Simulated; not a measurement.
# C3HS (charge +1): geometry optimisation, by script

Wanted for C3HS (charge +1): a geometry optimisation.

Computed with the Python package of the program. Level of theory: PBE+D3(BJ)/6-31G*.

**1. Starting point**

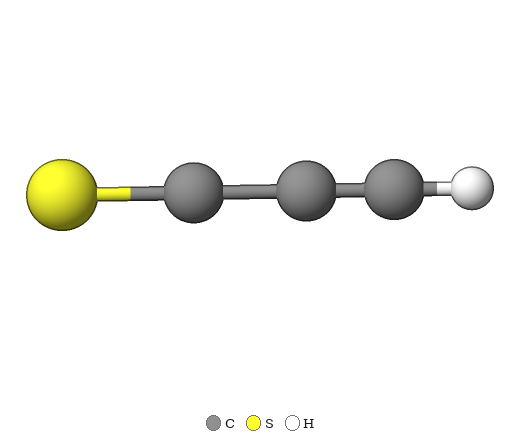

The starting structure, viewed from a chosen angle; carbon grey, sulfur yellow, hydrogen white.

No structure file is read: the coordinates are typed or built in the script.

**2. The script**

File c3hs_opt.py:

```python
"""Relax the C3HS(+) molecule."""

import itertools

import dft
from ase.data import atomic_numbers, covalent_radii
import numpy as np
import pandas as pd
from rdkit import Chem
from rdkit.Chem import AllChem

SETTINGS = {
    "basis_set": "6-31G*",
    "xc": "PBE",
    "dispersion": "d3bj",
    "charge": 1,
}

# start geometry from RDKit
rd = Chem.AddHs(Chem.MolFromSmiles("C#CC#[S+]"))
AllChem.EmbedMolecule(rd, randomSeed=684)
AllChem.UFFOptimizeMolecule(rd)
mol = dft.Crystal.molecule()
for atom, xyz in zip(rd.GetAtoms(), rd.GetConformer().GetPositions()):
    mol = mol.atom(atom.GetSymbol(), xyz.round(5).tolist())

calculation = (
    mol.calculation()
    .basis(gaussian=SETTINGS["basis_set"])
    .functional(SETTINGS["xc"], dispersion=SETTINGS["dispersion"])
    .charge(SETTINGS["charge"])
    .accuracy("medium")
)
symbols = [site.symbol for site in mol.cartesian_sites]
start = np.array([site.position_ang for site in mol.cartesian_sites], dtype=float)
def progress(event):
    if event["event"] == "relax_step":
        row = event["data"]
        print(f"step {row['step']:3d}  E = {row['lagrangian_ev']:.6f} eV  largest force component {row['allowed_force_max_ev_ang']:.4f} eV/A")


rep = calculation.relax(force_tolerance=0.01).session().plan().execute(on_event=progress).report
end = np.array(rep["positions_ang"])

print(f"E = {rep['free_energy_ev']:.6f} eV = {rep['free_energy_ev'] / 27.211386246:.7f} Ha")
print("converged:", rep["converged"], " doubts:", rep["published_state_doubts"] or "none")

# pairs closer than 1.2 times the sum of covalent radii, before or after
radius = [covalent_radii[atomic_numbers[s]] for s in symbols]
span = lambda where, i, j: np.linalg.norm(where[i] - where[j])
bonded = [(i, j) for i, j in itertools.combinations(range(len(symbols)), 2) if min(span(start, i, j), span(end, i, j)) < 1.2 * (radius[i] + radius[j])]
print("pair        before    after (A)")
for i, j in bonded:
    print(f"{symbols[i]}{i}-{symbols[j]}{j}".ljust(10), f"{span(start, i, j):8.4f} {span(end, i, j):8.4f}")
for first, second in list(itertools.combinations(bonded, 2)):
    shared = set(first) & set(second)
    if shared and symbols[(j := shared.pop())] != "H":
        i, k = sorted((set(first) | set(second)) - {j})
        u, v = end[i] - end[j], end[k] - end[j]
        angle = np.degrees(np.arccos(np.clip(u @ v / np.linalg.norm(u) / np.linalg.norm(v), -1, 1)))
        print(f"final angle {symbols[i]}{i}-{symbols[j]}{j}-{symbols[k]}{k}: {angle:.2f} deg")

charges = rep["charge_distribution"]
table = pd.DataFrame({"atom": symbols, "mulliken": charges["mulliken_charges_e"], "lowdin": charges["lowdin_charges_e"]})
print(table.round(3).to_string())
print("dipole (e A):", np.round(charges["dipole_moment_e_ang"], 4) + 0.0)
with open("c3hs_opt.xyz", "w") as handle:
    handle.write(f"{len(symbols)}\nrelaxed C3HS(+)\n")
    handle.writelines(f"{s:2s} {x:11.6f} {y:11.6f} {z:11.6f}\n" for s, (x, y, z) in zip(symbols, end))
```

**3. What the engine is handed**

The engine receives this input:

```yaml
crystal:
  periodic: [false, false, false]
  atoms:
    - { symbol: C, position_ang: [-1.40855, -0.13256, 0.0971] }
    - { symbol: C, position_ang: [-0.20935, -0.02177, 0.04741] }
    - { symbol: C, position_ang: [1.19541, 0.10801, -0.0108] }
    - { symbol: S, position_ang: [2.88402, 0.27615, -0.11151] }
    - { symbol: H, position_ang: [-2.46153, -0.22984, 0.14073] }
accuracy: medium
basis:
  gaussian:
    orbitals: "6-31G*"
hamiltonian:
  xc: pbe
  dispersion: d3bj
total_charge: 1.0
relax:
  f_tol: 0.01
```

**4. Launch**

Started as:

```sh
$ python c3hs_opt.py
```

Log:

```text
step   1  E = -13941.810128 eV  largest force component 6.7954 eV/A
step   2  E = -13942.590769 eV  largest force component 3.3837 eV/A
step   3  E = -13942.697243 eV  largest force component 1.7356 eV/A
step   4  E = -13942.723585 eV  largest force component 0.0797 eV/A
step   5  E = -13942.723263 eV  largest force component 0.3615 eV/A
step   6  E = -13942.723749 eV  largest force component 0.0225 eV/A
step   7  E = -13942.723796 eV  largest force component 0.0030 eV/A
E = -13942.723821 eV = -512.3856497 Ha
converged: True  doubts: none
pair        before    after (A)
C0-C1        1.2053   1.2348
C0-H4        1.0584   1.0845
C1-C2        1.4119   1.3343
C2-S3        1.6999   1.5238
final angle C1-C0-H4: 179.99 deg
final angle C0-C1-C2: 179.99 deg
final angle C1-C2-S3: 179.99 deg
  atom  mulliken  lowdin
0    C    -0.341   0.207
1    C     0.608  -0.074
2    C    -0.066  -0.078
3    S     0.448   0.713
4    H     0.351   0.231
dipole (e A): [-0.5225 -0.0492  0.0241]
```

It took 11 s on 1 thread of Arm Neoverse V2, shared host; peak memory 0.27 GiB.

File c3hs_opt.xyz afterwards:

```xyz
5
relaxed C3HS(+)
C    -1.355004   -0.127774    0.095288
C    -0.126933   -0.012062    0.038691
C     1.200026    0.113071   -0.022732
S     2.715469    0.256092   -0.093161
H    -2.433558   -0.229338    0.144844
```

**5. What the engine kept of the run**

The report of the run holds:

```csv
item,value
SCF cycles in all,88
orbitals,66
total energy (eV),-13942.72382
```

**6. Path of the relaxation**

The steps of the relaxation:

| step | E - E(step 1) (eV) | largest force component (eV/Å) |
| --- | --- | --- |
| 1 | 0.0000 | 6.7954 |
| 2 | -0.7806 | 3.3837 |
| 3 | -0.8871 | 1.7356 |
| 4 | -0.9135 | 0.0797 |
| 5 | -0.9131 | 0.3615 |
| 6 | -0.9136 | 0.0225 |
| 7 | -0.9137 | 0.0030 |

Step 1 is the start. Step 5 was tried and not accepted.

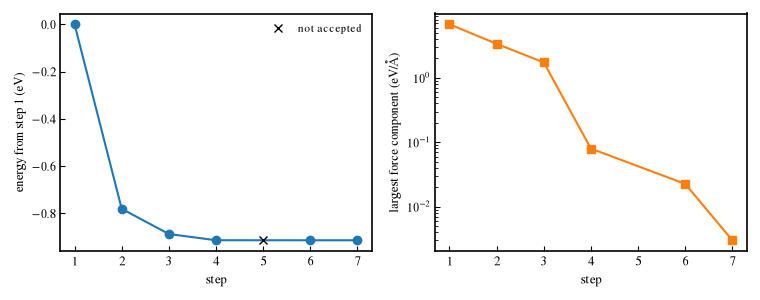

Energy and largest force along the relaxation.

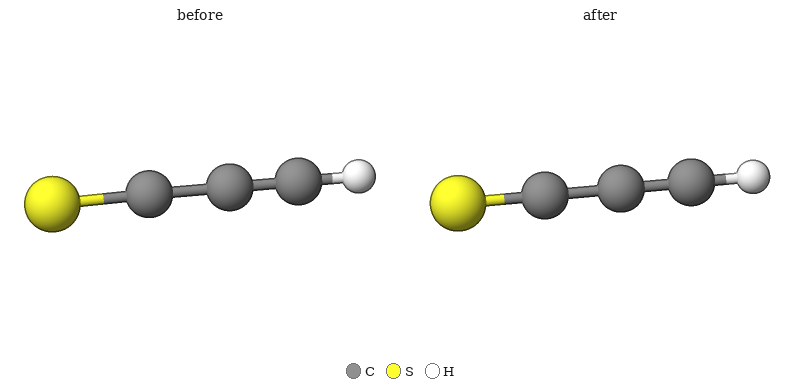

Before and after, at one scale.

Before: Bond lengths: C1–C2 1.205 Å, C2–C3 1.412 Å, C3–S4 1.700 Å, C1–H5 1.058 Å. Angles: C1–C2–C3 180.0°, C2–C1–H5 180.0°, C2–C3–S4 178.9°.

After: Bond lengths: C1–C2 1.235 Å, C2–C3 1.334 Å, C3–S4 1.524 Å, C1–H5 1.084 Å. Angles: C1–C2–C3 180.0°, C2–C1–H5 180.0°, C2–C3–S4 180.0°.

**7. Results**

| quantity | value |
| --- | --- |
| total energy | -13942.7238 eV |
| moves of the relaxation | 5 |
| energy gained | 0.914 eV |
| last largest force component | 0.0030 eV/Å |

**Reading.** The relaxation took 5 moves; the largest shift is 0.171 Å, of atom 4 (S). The end point is the stationary point reached from this start; no frequency run checks that it is a minimum, and the basis set is modest. The Löwdin charges here are taken after orthogonalising the functions within each atom; they differ from plain Löwdin charges, and their signs can be unphysical. An ion's dipole depends on the origin; the program takes it about the centre of nuclear charge. The dipole of an ion depends on the origin.
